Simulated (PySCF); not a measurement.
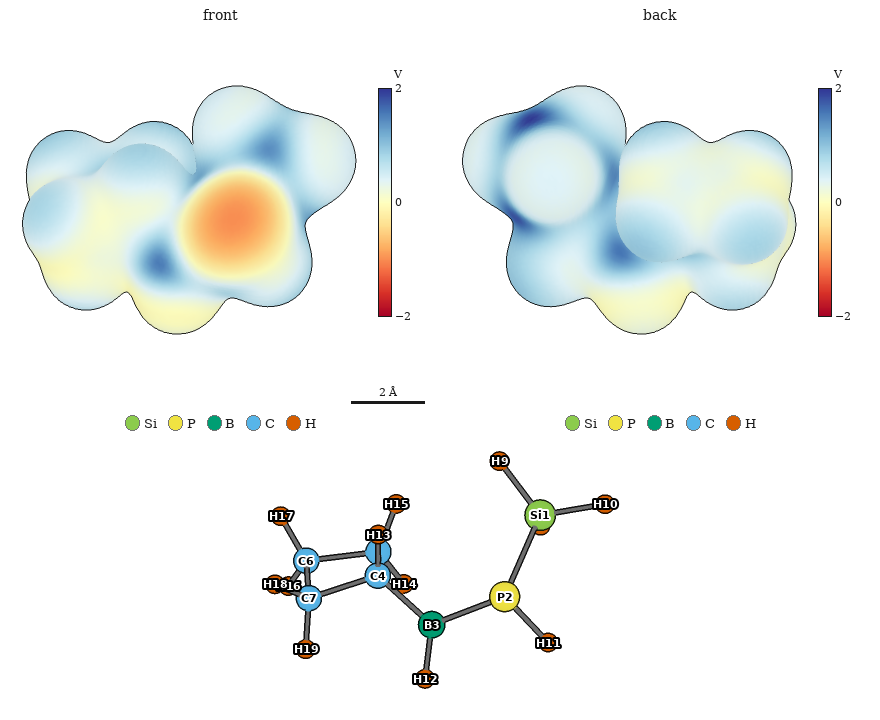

Figure 1: C$_{4}$H$_{12}$BPSi. The molecular electrostatic potential painted on the density surface at 0.004 e/bohr³, seen from the front and from behind; the colour scale runs from red (negative) to blue (positive). The bare structure is drawn below in the same view.

Geometry: GFN2-xTB.

These are results of PBE0/pcSseg-1, SCF density, gas phase, non-relativistic (PySCF 2.14.0), not measurements.

Input

```
{"job": {"kind": "nmr", "xc": "PBE0", "basis": "pcSseg-1"}, "charge": 0, "multiplicity": 1}
Si     2.955531     0.303443     0.352075
P      2.048040    -1.634574    -0.249838
B      0.293184    -1.276192    -0.704782
C     -0.615460    -0.474582     0.299568
C     -0.743959     1.043757    -0.023021
C     -2.253617     0.957988     0.228658
C     -2.156910    -0.572557     0.215330
H      2.660502     1.422340    -0.550838
H      2.449152     0.612393     1.688690
H      4.398751     0.071769     0.377689
H      2.638768    -1.807209    -1.484922
H     -0.142555    -1.695166    -1.709397
H     -0.291178    -0.587103     1.338566
H     -0.505231     1.272055    -1.060958
H     -0.178068     1.712568     0.622742
H     -2.889086     1.407343    -0.532387
H     -2.538425     1.352747     1.202255
H     -2.643204    -1.090391     1.039911
H     -2.496037    -1.009376    -0.722197
```

Launched as:

```sh
OMP_NUM_THREADS=1 python probes_run.py task.json out
```

Which sites attract a positive test charge, and which a negative one?

A positive charge is drawn to the negative regions and a negative charge to the positive ones. The most negative region (about −0.9 V) lies over P2, the most positive (about +1.8 V) over Si1.

What dipole moment does the calculation give?

Its dipole moment is 1.17 D.

Run time: the PBE0/pcSseg-1 NMR shielding run behind this (19 atoms in its input) took 44 s of wall time on one thread of Intel Xeon Platinum 8488C, with a peak memory of 0.85 GiB. The host was shared with other jobs.
